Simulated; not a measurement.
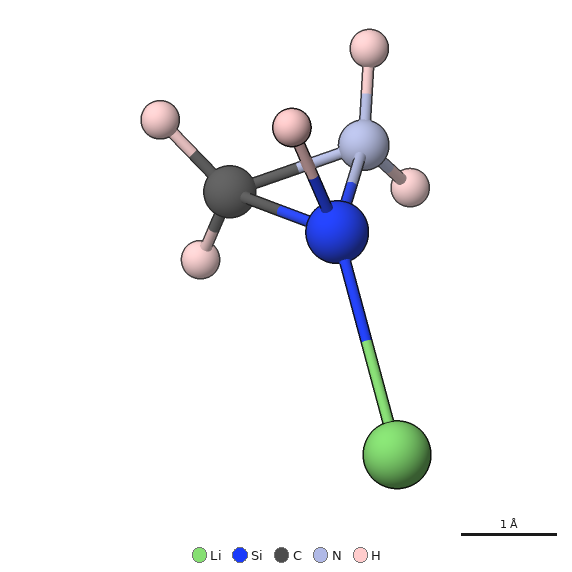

The picture shows the input geometry.

Input file:

```yaml
crystal:
  periodic: [false, false, false]
  atoms:
    - {symbol: Li, position_ang: [-2.049262, 1.111021, -2.427007]}
    - {symbol: Si, position_ang: [-0.081355, 0.681016, -0.890004]}
    - {symbol: C, position_ang: [0.193851, -0.916560, 0.119471]}
    - {symbol: N, position_ang: [0.000160, 0.319358, 0.945239]}
    - {symbol: H, position_ang: [1.358487, 0.920124, -1.208777]}
    - {symbol: H, position_ang: [-0.851641, 0.274124, 1.504514]}
    - {symbol: H, position_ang: [0.823682, 0.553483, 1.499674]}
    - {symbol: H, position_ang: [1.164400, -1.340502, 0.163145]}
    - {symbol: H, position_ang: [-0.546052, -1.667367, 0.230972]}
basis:
  gaussian: {orbitals: def2-SVP}
total_charge: 1
hamiltonian: {xc: pbe, dispersion: d4}
relax: {f_tol: 0.03, max_steps: 250}
```

It was started with:

```sh
dft run in.yaml --threads 2 --pin off --events-out ev --progress --plain --max-ram 4352MiB
```

What the program printed (its end):

```
mean field -10671.99726232 eV, -392.1886656506 hartree, gradient 2.4e-5 eV, S^2 0.000000; 1 other end points of the search recorded, 0 dependent functions left out
the calculation of the forces begins
reference -10671.99731375 eV, -392.1886675406 hartree; 17, 17 occupied and 63, 63 virtual orbitals, 952 factors
Total energy: -10672.13562731 eV, -392.1937504701 hartree
Atom 0 at    -2.099804     1.258784    -2.356525 Å, force    -0.000128    -0.002086    -0.000862 eV/Å
Atom 1 at    -0.046049     0.507590    -1.043286 Å, force    -0.013003     0.009450     0.011643 eV/Å
Atom 2 at     0.223021    -0.975861     0.120048 Å, force     0.014401     0.008915    -0.001890 eV/Å
Atom 3 at    -0.012290     0.280938     0.906492 Å, force    -0.021981    -0.006597    -0.018111 eV/Å
Atom 4 at     1.364371     1.041801    -1.157496 Å, force     0.009329     0.002930     0.001833 eV/Å
Atom 5 at    -0.862761     0.305742     1.483489 Å, force    -0.001863     0.002942     0.006301 eV/Å
Atom 6 at     0.789163     0.635147     1.445397 Å, force     0.015112     0.002130    -0.007193 eV/Å
Atom 7 at     1.230343    -1.396473     0.269539 Å, force     0.007685    -0.012091     0.008722 eV/Å
Atom 8 at    -0.573723    -1.722971     0.269570 Å, force    -0.009552    -0.005593    -0.000443 eV/Å
Dipole moment:    -1.306493     0.601329    -0.619193 e Å
```

The run behind this (9 atoms in its input) needed 12 s on 2 threads of Arm Neoverse V2. The host was shared, and the program was a development build.
